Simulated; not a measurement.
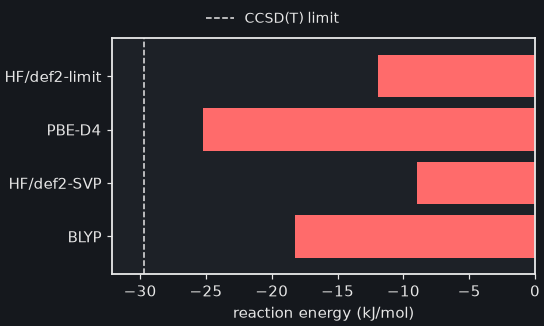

Electronic reaction energy of CH₄BFO (BOCF) + CH₃I (CI) → C₂H₄FI (FCCI) + BH₃O (BO) (SMILES in brackets) at several levels (functionals in def2-TZVPP unless a basis is named), isolated molecules at PBE0-D4 triple-zeta geometries, minima by their frequencies, no zero-point or thermal terms. The line is frozen-core CCSD(T) at the basis limit (MP2 extrapolated from triple and quadruple zeta, plus CCSD(T) less MP2 in a smaller set). No dispersion term is added to BLYP. The distance of HF/def2-SVP to the limit includes basis error. Core potentials past Kr.

What range do the values span, the line included?

Answer. From −29.7 kJ/mol (CCSD(T) limit) to −9.0 kJ/mol (HF/def2-SVP).

Give the values.

Answer.
| level | kJ/mol | less CCSD(T) limit |
| --- | --- | --- |
| HF/def2-limit | −11.9 | 17.8 |
| PBE-D4 | −25.2 | 4.5 |
| HF/def2-SVP | −9.0 | 20.8 |
| BLYP | −18.3 | 11.5 |
| CCSD(T) limit | −29.7 | 0.0 |

Known limits of this run: outer-core shells are correlated without core-valence functions, which makes the correlated values less sure; spin-orbit coupling is left out, and with I it can shift these values; one conformer of each flexible molecule.
